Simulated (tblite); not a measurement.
**C3H7FSi (SMILES F[C@@H]1C[C@@H]1[SiH3]): GFN2-xTB**

We compute a structure relaxation of C3H7FSi. The job is set up through a Python script.

Program for the calculation: tblite 0.8.0.

20 further runs of the same task are left out: 20 set aside as unsound or not needed.

## 1. The molecule

C3H7FSi has 12 atoms, charge 0, and is taken as a singlet. As SMILES, `F[C@@H]1C[C@@H]1[SiH3]`. The shape is that of a GFN2-xTB optimisation. The run starts from this shape.

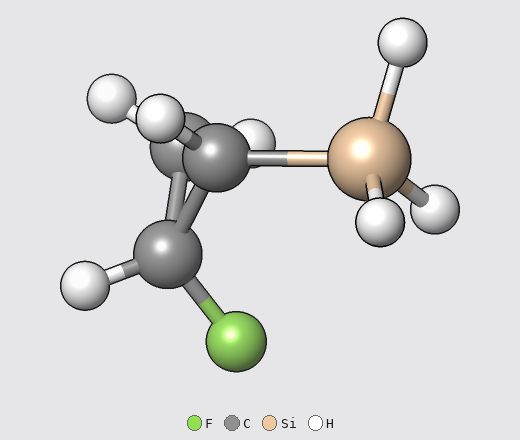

The structure, seen from a chosen angle (fluorine green, carbon grey, silicon light orange, hydrogen white).

## 2. A geometry optimisation at GFN2-xTB

File input.xyz:

```xyz
12

F      1.706100     1.024720    -0.440800
C      0.837230     0.883430     0.606370
C      0.616200    -0.484850     1.146360
C     -0.469490     0.207220     0.357430
Si    -0.902680    -0.403020    -1.378280
H      0.920520     1.743060     1.261310
H      1.146140    -1.293260     0.666610
H      0.506610    -0.602930     2.214110
H     -1.294260     0.597200     0.942450
H     -1.920110    -1.446070    -1.221490
H      0.289690    -0.953450    -2.015810
H     -1.435930     0.727930    -2.138280
```

File calc.py:

```python
# GFN2-xTB geometry optimisation
import json
import numpy as np
from tblite.interface import Calculator
from tblite.interface import symbols_to_numbers
from scipy.optimize import minimize

symbols = list(map(str, np.loadtxt("input.xyz", skiprows=2, usecols=0, dtype=str, ndmin=1)))
numbers = np.array(symbols_to_numbers(symbols))
positions = np.loadtxt("input.xyz", skiprows=2, usecols=(1, 2, 3), ndmin=2) / 0.5291772

calculator = Calculator("GFN2-xTB", numbers, positions, charge=0, uhf=0)
calculator.set("verbosity", 0)
calculator.set("accuracy", 0.01)
last, frames, energies, grads = [None], [], [], []

def fun(x):
    calculator.update(x.reshape(-1, 3))
    last[0] = calculator.singlepoint(last[0])
    return float(last[0].get('energy')), last[0].get('gradient').ravel()

def show(x):
    e, g = fun(x)
    frames.append(x.reshape(-1, 3).tolist())
    energies.append(e)
    grads.append(g.reshape(-1, 3).tolist())
    print(f"{len(energies) - 1:4d} {e:16.9f} {np.abs(g).max():12.3e} {np.linalg.norm(g):12.3e}")

print("step      energy/Eh       max grad     grad norm")
show(positions.ravel())
opt = minimize(fun, positions.ravel(), jac=True, method="BFGS", callback=show, options={"gtol": 3e-05, "maxiter": 500})
print("converged:", opt.success, "-", opt.message)
fun(opt.x)
wfn = last[0]
final = opt.x.reshape(-1, 3)
print("final geometry (angstrom)")
for s, p in zip(symbols, final * 0.529177210903):
    print(f"{s:<2} {p[0]:12.6f} {p[1]:12.6f} {p[2]:12.6f}")
print(f"E(total): {wfn.get('energy') * 627.5095:.8f} kcal/mol")
eps = np.atleast_2d(wfn.get("orbital-energies")) * 27.211386
occ = np.atleast_2d(wfn.get("orbital-occupations"))
filled = occ.sum(axis=0) if eps.shape[0] == 1 else occ[0]
homo = np.nonzero(filled > 0.5)[0].max()
print(f"HOMO {eps[0, homo]:.4f} eV")
if homo + 1 < eps.shape[1]:
    print(f"LUMO {eps[0, homo + 1]:.4f} eV, gap {eps[0, homo + 1] - eps[0, homo]:.4f} eV")
mu = wfn.get("dipole") * 2.541746
print(f"dipole: {np.linalg.norm(mu):.4f} D, components " + " ".join(f"{c:.4f}" for c in mu))
q = wfn.get("charges")
print("Charges:", " ".join(f"{s}{i + 1}={c:+.4f}" for i, (s, c) in enumerate(zip(symbols, q))))
out = {k: np.asarray(wfn.get(k)).tolist() for k in ("energy", "gradient", "charges", "dipole", "orbital-energies", "orbital-occupations")}
out.update(symbols=symbols, positions=(positions * 0.529177210903).tolist(), final=final.tolist(), frames=frames, step_energies=energies, grads=grads, success=bool(opt.success))
json.dump(out, open("results.json", "w"))
```

The run is started by

```sh
$ python calc.py
```

What it wrote:

```text
step      energy/Eh       max grad     grad norm
   0    -16.424093029    1.110e-04    2.172e-04
   1    -16.424093061    3.721e-05    9.420e-05
   2    -16.424093071    2.753e-05    7.101e-05
converged: True - Optimization terminated successfully.
final geometry (angstrom)
F      1.706107     1.024703    -0.440815
C      0.837204     0.883513     0.606445
C      0.616166    -0.484841     1.146344
C     -0.469535     0.207198     0.357408
Si    -0.902661    -0.403017    -1.378277
H      0.920556     1.743034     1.261231
H      1.146190    -1.293299     0.666581
H      0.506603    -0.602932     2.214174
H     -1.294263     0.597182     0.942485
H     -1.920106    -1.446067    -1.221495
H      0.289704    -0.953457    -2.015800
H     -1.435946     0.727962    -2.138300
E(total): -10306.27443124 kcal/mol
HOMO -11.1058 eV
LUMO -5.0474 eV, gap 6.0584 eV
dipole: 1.9859 D, components -1.3766 -0.4420 1.3614
Charges: F1=-0.2578 C2=+0.1434 C3=-0.0763 C4=-0.1387 Si5=+0.4551 H6=+0.0327 H7=+0.0470 H8=+0.0368 H9=+0.0214 H10=-0.0972 H11=-0.0770 H12=-0.0894
```

It took 0.63 s on 1 thread of Intel Xeon at 2.70GHz, shared host.

The path in brief:

```tsv
step	energy from the first frame kept (eV)	largest force (eV/Å)
0	0.0000	0.0075
1	0.0000	0.0024
2	0.0000	0.0021
```

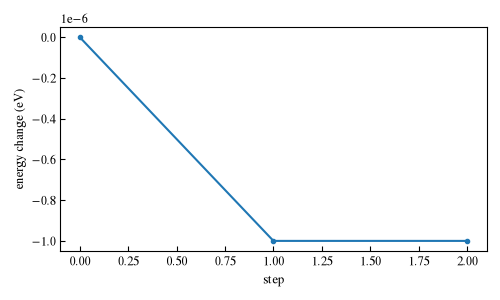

Energy along the run.

## 3. Outcome

At GFN2-xTB:

```
               quantity         value
total energy at the end  -16.42409 Eh
          dipole moment        1.99 D
            HOMO energy     -11.11 eV
            LUMO energy      -5.05 eV
          HOMO–LUMO gap       6.06 eV
```

At the final geometry: Bond lengths: F1–C2 1.368 Å, C2–C3 1.488 Å, C2–C4 1.492 Å, C3–C4 1.510 Å, C4–Si5 1.890 Å, C2–H6 1.084 Å, C3–H7 1.079 Å, C3–H8 1.080 Å, C4–H9 1.084 Å, Si5–H10 1.466 Å, Si5–H11 1.460 Å, Si5–H12 1.463 Å. Some angles: F1–C2–C3 117.8°, F1–C2–C4 118.4°, C3–C2–C4 60.9°, C2–C3–C4 59.7°, C2–C4–C3 59.4°, C2–C4–Si5 120.0°, C3–C4–Si5 119.8°, F1–C2–H6 109.4°, C3–C2–H6 121.4°, C4–C2–H6 121.8°. The optimisation took 2 steps and changed the energy by -0.000 eV. Mulliken charges run from -0.26 on F1 to +0.46 on Si5.
